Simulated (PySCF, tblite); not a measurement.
# C₃H₃BrN₂: geometry, infrared bands, NMR shifts and spin-spin couplings

Wanted: the infrared bands, NMR shifts and spin-spin couplings of C₃H₃BrN₂ (`Brc1c[nH]cn1`), by calculation.

The runs use tblite 0.8.0 and PySCF 2.14.0, with density-fitted response routines of our own; the level of theory stands in each step. All values are computed, except where a source is named. Atoms are numbered from 0 throughout.

### 1 The starting structure

9 atoms, charge 0, multiplicity 1; geometry from: force field or distance geometry start.

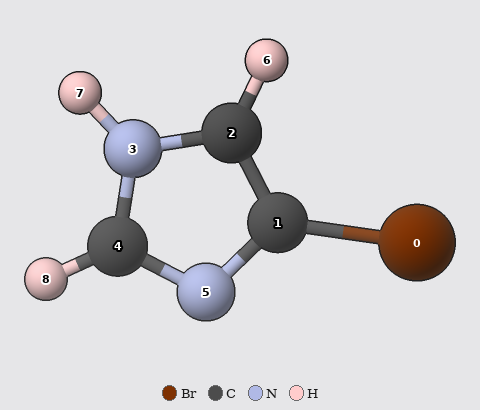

The starting geometry (bromine brown, carbon dark grey, nitrogen light blue, hydrogen pink), atoms numbered.

### 2 Optimising the geometry with GFN2-xTB

Job settings and geometry (Å):

```
{"job": {"kind": "relax", "xc": "GFN2-xTB", "basis": "xTB"}, "charge": 0, "multiplicity": 1}
Br     3.072600    -0.173800     0.169400
C      1.155300    -0.237800     0.072900
C      0.330600     0.859000    -0.075700
N     -0.959400     0.412400    -0.102200
C     -0.942900    -0.929900     0.059000
N      0.350600    -1.337000     0.158200
H      0.634300     1.915300    -0.180900
H     -1.797800     1.039600    -0.200000
H     -1.829700    -1.541800     0.074100
```

The run is started by

```sh
$ OMP_NUM_THREADS=1 python probes_run.py task.json out
```

The driver reads the jobs from task.json and runs them one after another.

What it wrote:

```text
step      E/eV     max force
  0    -486.17983    2.788
  1    -486.33220    1.142
  2    -486.38795    0.941
  3    -486.43369    0.479
  4    -486.44183    0.276
  5    -486.44643    0.236
  6    -486.44868    0.250
  7    -486.45309    0.236
  8    -486.45660    0.189
  9    -486.45917    0.128
 10    -486.46015    0.082
 11    -486.46049    0.068
 12    -486.46070    0.050
 13    -486.46086    0.034
 14    -486.46093    0.028
 15    -486.46099    0.031
 16    -486.46104    0.028
 17    -486.46106    0.015
 18    -486.46107    0.006
```

Hardware: 1 thread of Intel Xeon Platinum 8375C at 2.90GHz, shared host.

Relaxation path:

| step | energy from step 0 (eV) | largest force (eV/Å) |
| --- | --- | --- |
| 0 | 0.0000 | 2.7882 |
| 1 | -0.1524 | 1.1419 |
| 2 | -0.2081 | 0.9413 |
| 3 | -0.2539 | 0.4792 |
| 4 | -0.2620 | 0.2763 |
| 5 | -0.2666 | 0.2361 |
| 6 | -0.2689 | 0.2497 |
| 7 | -0.2733 | 0.2363 |
| 8 | -0.2768 | 0.1888 |
| 9 | -0.2793 | 0.1283 |
| 10 | -0.2803 | 0.0817 |
| 11 | -0.2807 | 0.0683 |
| 12 | -0.2809 | 0.0497 |
| 13 | -0.2810 | 0.0343 |
| 14 | -0.2811 | 0.0275 |
| 15 | -0.2812 | 0.0306 |
| 16 | -0.2812 | 0.0282 |
| 17 | -0.2812 | 0.0146 |
| 18 | -0.2812 | 0.0061 |

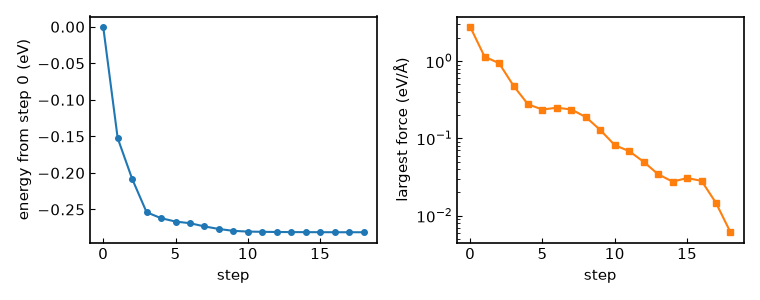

Energy and force, step by step.

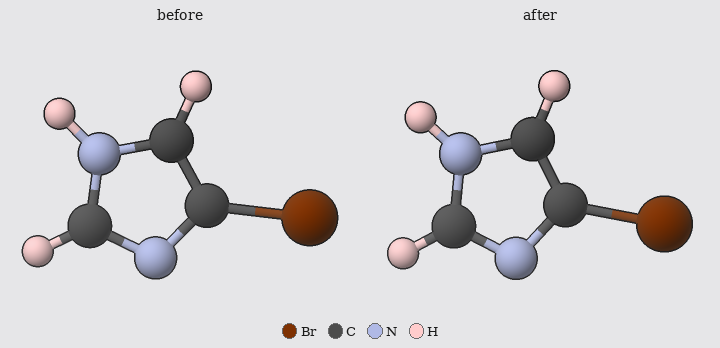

Before and after, at one scale.

Close pairs (by a distance rule), those that changed most:

| bond | before (Å) | after (Å) | change (Å) |
| --- | --- | --- | --- |
| C4–N5 | 1.360 | 1.302 | -0.058 |
| Br0–C1 | 1.921 | 1.870 | -0.050 |
| N3–H7 | 1.052 | 1.007 | -0.045 |
| C2–H6 | 1.104 | 1.069 | -0.035 |
| C1–C2 | 1.380 | 1.368 | -0.012 |
| C1–N5 | 1.365 | 1.353 | -0.012 |
| C4–H8 | 1.078 | 1.071 | -0.007 |
| N3–C4 | 1.352 | 1.354 | +0.002 |

The final coordinates are the input of the step that follows.

### 3 Infrared spectrum with GFN2-xTB

Job settings and geometry (Å):

```
{"job": {"kind": "ir", "xc": "GFN2-xTB", "basis": "xTB"}, "charge": 0, "multiplicity": 1}
Br     2.978283    -0.283263     0.174022
C      1.111956    -0.210039     0.074140
C      0.335121     0.905277    -0.085009
N     -0.948403     0.436661    -0.096600
C     -0.881170    -0.907555     0.052796
N      0.347957    -1.324079     0.157872
H      0.590336     1.938817    -0.185080
H     -1.779953     0.995772    -0.197347
H     -1.740565    -1.545599     0.080027
```

What it wrote:

```text
mode    cm-1     km/mol
  1     219.5      0.86
  2     240.9      3.09
  3     348.7      6.59
  4     576.9     16.61
  5     624.2     74.46
  6     653.1      0.87
  7     743.5      8.67
  8     798.9      6.17
  9     895.3      1.26
 10     915.4     14.88
 11    1054.2     13.74
 12    1103.4     10.57
 13    1141.3     14.88
 14    1232.9     43.62
 15    1334.2     25.68
 16    1377.2      0.60
 17    1449.8     22.53
 18    1512.6     69.66
 19    3182.8      5.07
 20    3196.4      7.18
 21    3465.0     17.05
```

Hardware: 1 thread of Intel Xeon Platinum 8375C at 2.90GHz, shared host.

The strongest bands and the atoms that carry them (share of the mass-weighted mode):

| cm⁻¹ | km/mol | atoms |
| --- | --- | --- |
| 577 | 16.6 | N3 41 %, C2 22 %, C4 14 % |
| 624 | 74.5 | H7 59 %, C1 23 % |
| 915 | 14.9 | N5 31 %, C1 24 %, C2 21 % |
| 1233 | 43.6 | C1 36 %, N5 20 %, N3 18 %, C2 13 % |
| 1334 | 25.7 | N5 29 %, C1 24 %, C4 17 %, N3 13 % |
| 1450 | 22.5 | C2 28 %, C4 28 %, C1 22 %, N5 11 % |
| 1513 | 69.7 | C4 29 %, N5 25 %, C1 24 %, C2 18 % |
| 3465 | 17.1 | H7 93 % |

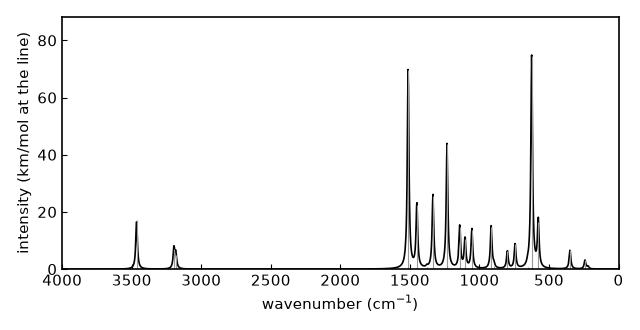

The infrared spectrum from these modes, unscaled. Lines are broadened to a width of 14 cm⁻¹ (Lorentzian).

### 4 Shielding tensors: PBE0/pcSseg-1

Settings changed since step 3:

```diff
@@ -1,2 +1,2 @@
-{"job": {"kind": "ir", "xc": "GFN2-xTB", "basis": "xTB"}, "charge": 0, "multiplicity": 1}
+{"job": {"kind": "nmr", "xc": "PBE0", "basis": "pcSseg-1"}, "charge": 0, "multiplicity": 1}
 Br     2.978283    -0.283263     0.174022
```

Method: GIAO PBE0/pcSseg-1 NMR shielding, non-relativistic, gas phase.

What it wrote:

```text
coarse grid: 40528 points
cycle   1  E = -2798.8735467237  dE =  6.652e-02  |g| = 7.640e-01  |ddm| = 3.147e+00
cycle   2  E = -2798.8395756521  dE =  3.397e-02  |g| = 6.578e-01  |ddm| = 1.019e+00
cycle   3  E = -2798.8948368171  dE = -5.526e-02  |g| = 3.216e-01  |ddm| = 8.153e-01
cycle   4  E = -2798.9157221576  dE = -2.089e-02  |g| = 6.460e-02  |ddm| = 2.643e-01
cycle   5  E = -2798.9163963850  dE = -6.742e-04  |g| = 2.492e-02  |ddm| = 6.640e-02
cycle   6  E = -2798.9165440860  dE = -1.477e-04  |g| = 3.946e-03  |ddm| = 2.113e-02
cycle   7  E = -2798.9165463207  dE = -2.235e-06  |g| = 1.212e-03  |ddm| = 4.600e-03
final grid: 84800 points
cycle   8  E = -2798.9165475873  dE =  2.593e-07  |g| = 1.718e-03  |ddm| = 3.528e-03
cycle   9  E = -2798.9165468793  dE =  7.080e-07  |g| = 2.517e-03  |ddm| = 4.226e-03
cycle  10  E = -2798.9165482456  dE = -1.366e-06  |g| = 2.934e-04  |ddm| = 2.448e-03
cycle  11  E = -2798.9165482648  dE = -1.921e-08  |g| = 3.490e-05  |ddm| = 2.853e-04
cycle  12  E = -2798.9165482650  dE = -2.697e-10  |g| = 1.676e-05  |ddm| = 4.878e-05
converged SCF energy = -2798.9165482650

GIAO shielding tensors (ppm)
atom      isotropic    diamagn.    paramagn.     s11        s22        s33       span
  0 Br    2172.808    3120.592    -947.784   1661.671   1898.670   2958.083   1296.412
  1 C       46.898     252.891    -205.993    -19.778     74.593     85.878    105.656
  2 C       67.139     251.240    -184.101    -14.227     75.723    139.922    154.149
  3 N       86.913     325.894    -238.982    -14.367    100.419    174.687    189.053
  4 C       51.540     250.686    -199.146    -16.791     52.840    118.571    135.362
  5 N      -40.826     327.718    -368.544   -238.613   -105.926    222.062    460.675
  6 H       24.717      30.585      -5.868     21.231     24.985     27.936      6.705
  7 H       23.258      31.126      -7.868     18.313     22.516     28.947     10.634
  8 H       24.406      29.128      -4.722     20.433     24.902     27.883      7.450
```

Run time: 14 s. Hardware: 1 thread of Intel Xeon Platinum 8375C at 2.90GHz, shared host; peak memory 0.66 GiB.

Shifts follow as δ = σ(reference) − σ, with reference shieldings (ppm) from runs at the same level and on the same kind of geometry: 1H TMS 31.72, 13C TMS 186.9, 15N NH3 267.7, 79Br HBr 2622. The references are single molecules in the gas phase, so shifts against H2O, NH3, PH3, H3PO4 or CFCl3 are not on the usual liquid scales and can be off by tens of ppm.

| atoms | environment | σ (ppm) | δ (ppm) | δ scaled to CDCl3 |
| --- | --- | --- | --- | --- |
| C1 | aromatic carbon bearing bromine | 46.9 | 140.0 | 119.9 |
| C4 | aromatic CH between two ring heteroatoms | 51.5 | 135.4 | 130.2 |
| C2 | aromatic CH next to a ring nitrogen | 67.1 | 119.8 | 115.0 |
| H7 | hydrogen on a pyrrole-type ring nitrogen | 23.26 | 8.46 | – |
| H8 | hydrogen on an aromatic CH between two ring heteroatoms | 24.41 | 7.31 | 7.00 |
| H6 | hydrogen on an aromatic CH next to a ring nitrogen | 24.72 | 7.00 | 6.70 |
| Br0 | bromine bonded to C | 2173 | 449 | – |
| N5 | pyridine-type nitrogen of an azole | -40.8 | 308.6 | – |
| N3 | pyrrole-type ring nitrogen | 86.9 | 180.8 | – |

The scaled column applies a straight-line fit of computed shieldings to shifts measured in CDCl3, with any fitted terms for Cl, Br or S neighbours (root-mean-square error 0.16 ppm for H, 1.9 ppm for C).

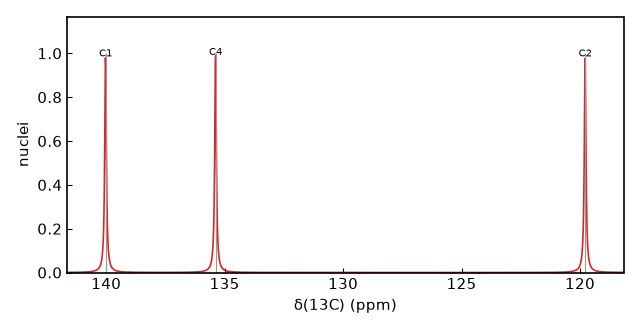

13C lines at the computed shifts, without couplings. Lines are broadened to a width of 0.08 ppm (Lorentzian).

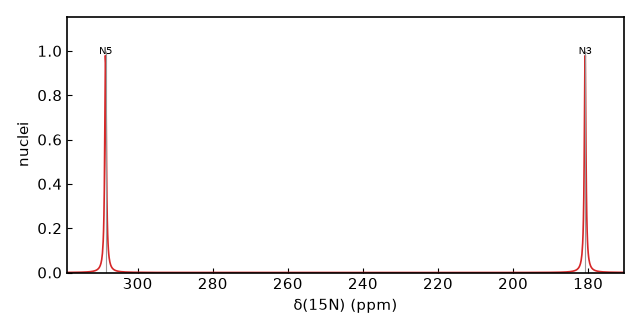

15N lines at the computed shifts, without couplings. Lines are broadened to a width of 0.51 ppm (Lorentzian).

Charges from the same density, by scheme (e):

| atoms | Mulliken | IAO | Hirshfeld | ESP fit |
| --- | --- | --- | --- | --- |
| Br0 | -0.09 | 0.03 | -0.03 | -0.04 |
| C1 | 0.03 | -0.02 | 0.00 | 0.08 |
| C2 | 0.15 | -0.15 | -0.05 | -0.15 |
| N3 | -0.40 | -0.23 | -0.06 | -0.27 |
| C4 | 0.29 | 0.04 | 0.04 | 0.23 |
| N5 | -0.39 | -0.32 | -0.21 | -0.44 |

Mulliken charges:

| atom | value (e) |
| --- | --- |
| Br0 | -0.09 |
| C1 | 0.03 |
| C2 | 0.15 |
| N3 | -0.40 |
| C4 | 0.29 |
| N5 | -0.39 |
| H6 | 0.10 |
| H7 | 0.20 |
| H8 | 0.11 |

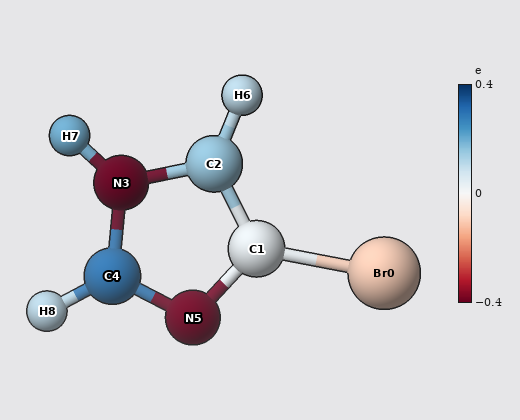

Mulliken charges, as colours on the atoms.

Mayer bond orders: Br0–C1 1.02, C1–C2 1.46, C2–N3 1.13, N3–C4 1.19, C4–N5 1.59, N5–C1 1.35.

Ring of atoms C1, C2, N3, C4, N5: NICS(0) -13.8, NICS(1) -11.0, NICS(1)zz -29.6 ppm (means of both faces).

### 5 Spin-spin couplings: B3LYP/pcSseg-1+pcJ-1

Settings changed since step 4:

```diff
@@ -1,2 +1,2 @@
-{"job": {"kind": "nmr", "xc": "PBE0", "basis": "pcSseg-1"}, "charge": 0, "multiplicity": 1}
+{"job": {"kind": "j", "xc": "B3LYP", "basis": "pcJ-1"}, "charge": 0, "multiplicity": 1}
 Br     2.978283    -0.283263     0.174022
```

Level: B3LYP/pcJ-1 Br:pcSseg-1 indirect spin-spin coupling, non-relativistic, gas phase.

What it wrote:

```text
coarse grid: 40528 points
cycle   1  E = -2799.4858934521  dE =  9.017e-04  |g| = 8.159e-01  |ddm| = 3.056e+00
cycle   2  E = -2799.4317130845  dE =  5.418e-02  |g| = 7.574e-01  |ddm| = 1.157e+00
cycle   3  E = -2799.5044747236  dE = -7.276e-02  |g| = 3.815e-01  |ddm| = 9.543e-01
cycle   4  E = -2799.5330686798  dE = -2.859e-02  |g| = 8.102e-02  |ddm| = 3.034e-01
cycle   5  E = -2799.5340905805  dE = -1.022e-03  |g| = 3.357e-02  |ddm| = 8.147e-02
cycle   6  E = -2799.5343532771  dE = -2.627e-04  |g| = 5.854e-03  |ddm| = 2.783e-02
cycle   7  E = -2799.5343586318  dE = -5.355e-06  |g| = 1.724e-03  |ddm| = 6.312e-03
final grid: 84800 points
cycle   8  E = -2799.5343362950  dE =  6.271e-07  |g| = 2.481e-03  |ddm| = 4.839e-03
cycle   9  E = -2799.5343348193  dE =  1.476e-06  |g| = 3.655e-03  |ddm| = 5.973e-03
cycle  10  E = -2799.5343377514  dE = -2.932e-06  |g| = 3.739e-04  |ddm| = 3.319e-03
cycle  11  E = -2799.5343377809  dE = -2.949e-08  |g| = 6.211e-05  |ddm| = 3.467e-04
cycle  12  E = -2799.5343377817  dE = -7.917e-10  |g| = 2.467e-05  |ddm| = 7.647e-05
converged SCF energy = -2799.5343377817

Indirect spin-spin couplings (Hz)
  i      j    bonds     total        FC       PSO       DSO        SD
  1 C    2 C    1     90.537    94.799    -7.057     0.407     2.389
  1 C    3 N    2     -9.959    -9.025    -0.383    -0.033    -0.518
  1 C    4 C    2      0.186    -0.271     0.671     0.063    -0.277
  1 C    5 N    1      3.108    -1.149     4.800    -0.152    -0.392
  1 C    6 H    2      7.053     7.790    -0.631    -0.135     0.028
  1 C    7 H    3     11.482    11.361     0.778    -0.608    -0.049
  1 C    8 H    3     14.958    14.863     0.604    -0.521     0.012
  2 C    3 N    1    -17.296   -20.313     3.175    -0.118    -0.040
  2 C    4 C    2      7.060     5.581    -0.263     0.000     1.742
  2 C    5 N    2      2.350     1.697     0.304     0.003     0.347
  2 C    6 H    1    201.779   199.993     0.109     1.147     0.530
  2 C    7 H    2      6.157     6.970    -0.211    -0.634     0.032
  2 C    8 H    3      3.130     3.196     0.487    -0.642     0.089
  3 N    4 C    1    -11.842   -15.245     3.920    -0.120    -0.397
  3 N    5 N    2     -0.889    -0.405    -0.633    -0.004     0.153
  3 N    6 H    2     -5.511    -5.902     0.273     0.131    -0.013
  3 N    7 H    1   -100.687   -98.020    -1.903    -0.421    -0.343
  3 N    8 H    2     -9.753   -10.270     0.381     0.154    -0.019
  4 C    5 N    1     -0.471    -5.018     5.690    -0.107    -1.035
  4 C    6 H    3      8.152     8.121     0.567    -0.623     0.087
  4 C    7 H    2      5.166     6.350    -0.463    -0.669    -0.052
  4 C    8 H    1    217.661   216.169    -0.104     1.122     0.472
  5 N    6 H    3     -0.622    -0.785    -0.102     0.244     0.021
  5 N    7 H    3      0.452     0.069     0.020     0.324     0.039
  5 N    8 H    2    -13.317   -14.052     0.595     0.167    -0.027
  6 H    7 H    3      2.612     2.608     0.907    -1.001     0.098
  6 H    8 H    4      1.624     1.659     2.286    -2.321     0.002
  7 H    8 H    3      1.164     1.395     0.940    -1.191     0.020
```

Run time: 42 s. Hardware: 1 thread of Intel Xeon Platinum 8375C at 2.90GHz, shared host; peak memory 0.86 GiB.

A choice of the couplings up to four bonds, sorted by the number of bonds; isotopes 13C, 1H, 15N:

| pair | bonds | J (Hz) | Fermi contact (Hz) | dihedral (°) |
| --- | --- | --- | --- | --- |
| C4–H8 | 1 | 217.7 | 216.2 | – |
| C2–H6 | 1 | 201.8 | 200.0 | – |
| N3–H7 | 1 | -100.7 | -98.0 | – |
| C1–C2 | 1 | 90.5 | 94.8 | – |
| C2–N3 | 1 | -17.3 | -20.3 | – |
| N3–C4 | 1 | -11.8 | -15.2 | – |
| C1–N5 | 1 | 3.1 | -1.1 | – |
| N5–H8 | 2 | -13.3 | -14.1 | – |
| C1–N3 | 2 | -10.0 | -9.0 | – |
| N3–H8 | 2 | -9.8 | -10.3 | – |
| C2–C4 | 2 | 7.1 | 5.6 | – |
| C1–H6 | 2 | 7.1 | 7.8 | – |
| C2–H7 | 2 | 6.2 | 7.0 | – |
| N3–H6 | 2 | -5.5 | -5.9 | – |
| C4–H7 | 2 | 5.2 | 6.3 | – |
| C2–N5 | 2 | 2.4 | 1.7 | – |
| C1–H8 | 3 | 15.0 | 14.9 | 180 |
| C1–H7 | 3 | 11.5 | 11.4 | 180 |
| C4–H6 | 3 | 8.2 | 8.1 | 180 |
| C2–H8 | 3 | 3.1 | 3.2 | -180 |
| H6–H7 | 3 | 2.6 | 2.6 | 0 |
| H7–H8 | 3 | 1.2 | 1.4 | 0 |
| H6–H8 | 4 | 1.6 | 1.7 | – |

The response was solved for the nuclei of C, H, N alone, so couplings that need other nuclei can be missing.

Quadrupole couplings from the field gradients of the same density:

| atom | isotope | eQq/h (MHz) | η |
| --- | --- | --- | --- |
| Br0 | 79Br | 602.5 | 0.03 |
| N5 | 14N | -4.546 | 0.01 |
| N3 | 14N | -2.923 | 0.17 |

Joined with the shifts from before (PBE0/pcSseg-1, scaled to CDCl3 for protons on carbon, raw for the others), the couplings predict the line list below for 400 MHz. H–H couplings in it are scaled by factors fitted to measured ones, so they differ from the table. Couplings to quadrupolar nuclei are left out.

1H NMR δ 8.46 (br s, 1H), 7.00 (d, J = 1.6 Hz, 1H), 6.70 (d, J = 1.6 Hz, 1H).

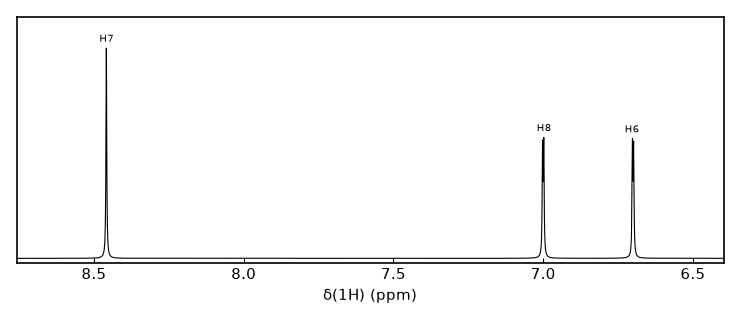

Simulated proton spectrum at 400 MHz, by exact diagonalisation of each spin system; lines 1.2 Hz wide, exchangeable protons uncoupled.

### 6 Summary of results

```
                                            quantity                    value
           strongest single infrared mode (GFN2-xTB)      624 cm⁻¹, 74 km/mol
                        zero-point energy (GFN2-xTB)            37.3 kcal/mol
              13C shifts against TMS (PBE0/pcSseg-1)  140.0, 135.4, 119.8 ppm
               1H shifts against TMS (PBE0/pcSseg-1)     8.46, 7.31, 7.00 ppm
             79Br shifts against HBr (PBE0/pcSseg-1)                  449 ppm
              15N shifts against NH3 (PBE0/pcSseg-1)         308.6, 180.8 ppm
largest coupling of the table (B3LYP/pcSseg-1+pcJ-1)  1J(C,H) C4–H8, 217.7 Hz
```

**Reading.** Relaxing lowered the energy by 0.281 eV in 18 steps; the close pair that moved most is C4–N5, from 1.360 to 1.302 Å. No mode is imaginary among the 21: a minimum at this level. The strongest single mode, at 624 cm⁻¹, moves mainly H7. GFN2-xTB is a fitted tight-binding method: band positions and strengths are rough. Its intensities can rank the bands wrongly. C1 stands next to heavy halogen, whose spin-orbit shielding this run leaves out, so the computed shift lies too far downfield, most of all for carbon beside Br or I. At PBE0/pcSseg-1: Shielding is most anisotropic at Br0 (span 1296 ppm, paramagnetic term -948 ppm). NICS(1)zz of -30 ppm above the planar ring from C1 marks a diatropic (aromatic) ring current. Of the pairs tabulated at B3LYP/pcSseg-1+pcJ-1, C4–H8 couples most strongly (217.7 Hz; Fermi contact 216.2 Hz). Spin-orbit coupling is left out, which matters for shieldings and couplings at and beside the heavy atoms.
